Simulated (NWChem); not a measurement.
Single-point calculation, with input and output: BSiH5

- system: BSiH5
- method: revPBE/STO-3G, RKS, dispersion D3(BJ) (NWChem 7.3.0)

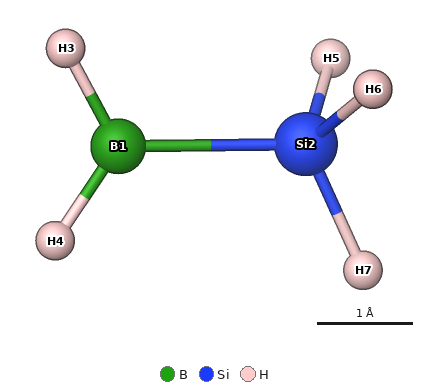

*The structure (ball-and-stick view, seen at a tilt; atoms are numbered from 1 in the order of the input).*

Key numbers:

| quantity | value |
| --- | --- |
| outcome | converged |
| total energy | −313.567371 hartree |
| dispersion energy | −0.008845 hartree |
| hardware | 1 thread of AMD EPYC (Zen 3), 24 GiB of memory available, shared host |
| wall time | 2.3 s |
| peak memory | 0.12 GiB |

Input:
```
START a
TITLE "BH5Si revPBE"
memory total 2200 mb
GEOMETRY units angstrom noautosym nocenter noautoz
  B       -0.051940      -1.179300       0.210840
  Si       0.080360       0.795000      -0.141960
  H       -1.134740      -1.680900       0.296640
  H        0.897660      -1.892800       0.341940
  H       -0.624740       1.103100      -1.420660
  H       -0.632340       1.526400       0.946140
  H        1.465760       1.328500      -0.232960
END
BASIS spherical bse
  * library STO-3G
END
DFT
  xc revpbe cpbe96
  disp vdw 4
  grid fine
  convergence energy 1e-08
  iterations 100
  mulliken
  print low
END
TASK dft
```

Run as:
```bash
nwchem a.nw > a.out
```

The program's output:
```
Northwest Computational Chemistry Package (NWChem) 7.3.0
             --------------------------------------------------------

           Job information
           ---------------

    nwchem branch   = 7.3.0
    use scalapack   = T
    input           = a.nw
    prefix          = a.
    data base       = ./a.db
    status          = startup
    nproc           =        1

           Memory information
           ------------------

    heap     =     72089594 doubles =      550.0 Mbytes
    stack    =     72089599 doubles =      550.0 Mbytes
    global   =    144179200 doubles =     1100.0 Mbytes (distinct from heap & stack)
    total    =    288358393 doubles =     2200.0 Mbytes
    verify   = yes
    hardfail = no

           Directory information
           ---------------------

  0 permanent = .
  0 scratch   = .

                                NWChem Input Module
                                -------------------

                                   BH5Si revPBE
                                   ------------

 Scaling coordinates for geometry "geometry" by  1.889725989
 (inverse scale =  0.529177249)

                             Geometry "geometry" -> ""
                             -------------------------

 Output coordinates in angstroms (scale by  1.889725989 to convert to a.u.)

  No.       Tag          Charge          X              Y              Z
 ---- ---------------- ---------- -------------- -------------- --------------
    1 B                    5.0000    -0.05194000    -1.17930000     0.21084000
    2 Si                  14.0000     0.08036000     0.79500000    -0.14196000
    3 H                    1.0000    -1.13474000    -1.68090000     0.29664000
    4 H                    1.0000     0.89766000    -1.89280000     0.34194000
    5 H                    1.0000    -0.62474000     1.10310000    -1.42066000
    6 H                    1.0000    -0.63234000     1.52640000     0.94614000
    7 H                    1.0000     1.46576000     1.32850000    -0.23296000

      Atomic Mass
      -----------

      B                 11.009310
      Si                27.976930
      H                  1.007825

 Effective nuclear repulsion energy (a.u.)      47.5644523819

            Nuclear Dipole moment (a.u.)
            ----------------------------
        X                 Y               Z
 ---------------- ---------------- ----------------
     1.5815872689    10.6161026586    -1.8937700022

            XYZ format geometry
            -------------------
     7
 geometry
 B                    -0.05194000    -1.17930000     0.21084000
 Si                    0.08036000     0.79500000    -0.14196000
 H                    -1.13474000    -1.68090000     0.29664000
 H                     0.89766000    -1.89280000     0.34194000
 H                    -0.62474000     1.10310000    -1.42066000
 H                    -0.63234000     1.52640000     0.94614000
 H                     1.46576000     1.32850000    -0.23296000

 ==============================================================================
                                internuclear distances
 ------------------------------------------------------------------------------
       center one      |      center two      | atomic units |  angstroms
 ------------------------------------------------------------------------------
    2 Si               |   1 B                |     3.79822  |     2.00993
    3 H                |   1 B                |     2.26091  |     1.19642
    4 H                |   1 B                |     2.25821  |     1.19499
    5 H                |   2 Si               |     2.82017  |     1.49237
    6 H                |   2 Si               |     2.81997  |     1.49226
    7 H                |   2 Si               |     2.81070  |     1.48736
 ------------------------------------------------------------------------------
                         number of included internuclear distances:          6
 ==============================================================================

 ==============================================================================
                                 internuclear angles
 ------------------------------------------------------------------------------
        center 1       |       center 2       |       center 3       |  degrees
 ------------------------------------------------------------------------------
    2 Si               |   1 B                |   3 H                |   118.95
    2 Si               |   1 B                |   4 H                |   123.60
    3 H                |   1 B                |   4 H                |   117.45
    1 B                |   2 Si               |   5 H                |   108.79
    1 B                |   2 Si               |   6 H                |   108.78
    1 B                |   2 Si               |   7 H                |   115.11
    5 H                |   2 Si               |   6 H                |   107.33
    5 H                |   2 Si               |   7 H                |   108.28
    6 H                |   2 Si               |   7 H                |   108.28
 ------------------------------------------------------------------------------
                            number of included internuclear angles:          9
 ==============================================================================

 Summary of "ao basis" -> "" (spherical)
 ------------------------------------------------------------------------------
       Tag                 Description            Shells   Functions and Types
 ---------------- ------------------------------  ------  ---------------------
 *                           STO-3G                   on all atoms

  pbe96 is a nonlocal functional; adding pw91lda local functional.

                                 NWChem DFT Module
                                 -----------------

                                   BH5Si revPBE

                      Basis "ao basis" -> "ao basis" (spherical)
                      -----
  [basis functions not shown]

 Summary of "ao basis" -> "ao basis" (spherical)
 ------------------------------------------------------------------------------
       Tag                 Description            Shells   Functions and Types
 ---------------- ------------------------------  ------  ---------------------
 B                           STO-3G                  3        5   2s1p
 Si                          STO-3G                  5        9   3s2p
 H                           STO-3G                  1        1   1s

  Caching 1-el integrals
   Time after variat. SCF:      0.1

     ---------------------------------------------
      Total Density - Mulliken Population Analysis
     ---------------------------------------------

    Atom       Charge   Shell Charges
 -----------   ------   -------------------------------------------------------
    1 B    5     4.76   1.99  1.25  1.52
    2 Si  14    13.37   2.00  1.99  5.88  1.32  2.18
    3 H    1     1.14   1.14
    4 H    1     1.13   1.13
    5 H    1     1.20   1.20
    6 H    1     1.20   1.20
    7 H    1     1.20   1.20
   Time prior to 1st pass:      0.1

           Memory utilization after 1st SCF pass:
           Heap Space remaining (MW):       36.85            36850122
          Stack Space remaining (MW):       72.09            72089300

   convergence    iter        energy       DeltaE   RMS-Dens  Diis-err    time
 ---------------- ----- ----------------- --------- --------- ---------  ------
 d= 0,ls=0.0,diis     1   -313.5358662042 -3.61D+02  4.08D-02  1.65D-01     0.4
 d= 0,ls=0.0,diis     2   -313.5522952316 -1.64D-02  2.14D-02  6.90D-02     0.6
 d= 0,ls=0.0,diis     3   -313.5663557104 -1.41D-02  4.73D-03  4.66D-03     0.8
 d= 0,ls=0.0,diis     4   -313.5673649180 -1.01D-03  4.92D-04  2.23D-05     1.0
 d= 0,ls=0.0,diis     5   -313.5673697492 -4.83D-06  1.29D-04  3.79D-06     1.2
 d= 0,ls=0.0,diis     6   -313.5673704939 -7.45D-07  1.78D-05  4.16D-08     1.4
 d= 0,ls=0.0,diis     7   -313.5673705053 -1.14D-08  2.50D-06  7.01D-10     1.6
 d= 0,ls=0.0,diis     8   -313.5673705055 -1.83D-10  3.26D-07  1.30D-11     1.8

         Total DFT energy =     -313.567370505453
      One electron energy =     -528.679222650929
           Coulomb energy =      194.378144809938
    Exchange-Corr. energy =      -26.821899995681
 Nuclear repulsion energy =       47.564452381929

    Dispersion correction =       -0.008845050710

 Numeric. integr. density =       24.000000854783

     Total iterative time =      1.7s

     ---------------------------------------------
      Total Density - Mulliken Population Analysis
     ---------------------------------------------

    Atom       Charge   Shell Charges
 -----------   ------   -------------------------------------------------------
    1 B    5     4.99   1.99  1.13  1.87
    2 Si  14    13.58   2.00  1.98  5.87  1.30  2.43
    3 H    1     1.04   1.04
    4 H    1     1.04   1.04
    5 H    1     1.11   1.11
    6 H    1     1.11   1.11
    7 H    1     1.12   1.12

     -------------------------------------------
      Total Density - Lowdin Population Analysis
     -------------------------------------------

    Atom       Charge   Shell Charges
 -----------   ------   -------------------------------------------------------
    1 B    5     5.00   1.98  1.06  1.96
    2 Si  14    13.54   2.00  1.98  5.82  1.17  2.57
    3 H    1     1.04   1.04
    4 H    1     1.04   1.04
    5 H    1     1.12   1.12
    6 H    1     1.12   1.12
    7 H    1     1.13   1.13

 Task  times  cpu:        1.7s     wall:        1.7s
 Total times  cpu:        1.8s     wall:        1.8s
```

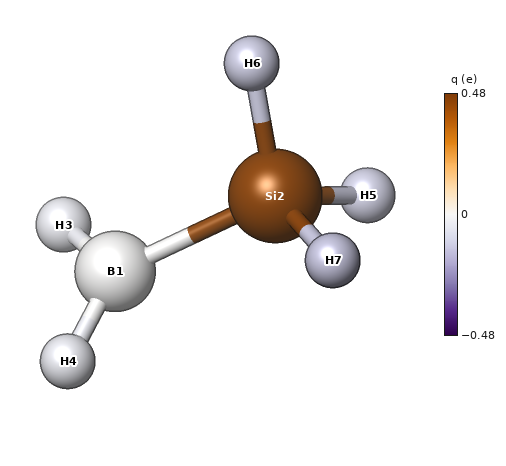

*Löwdin charges, as the colour of each atom (ball-and-stick view, seen at a tilt; atoms are numbered from 1 in the order of the input).*

By element: B 0.00, Si +0.46 and H −0.13 to −0.04 e.
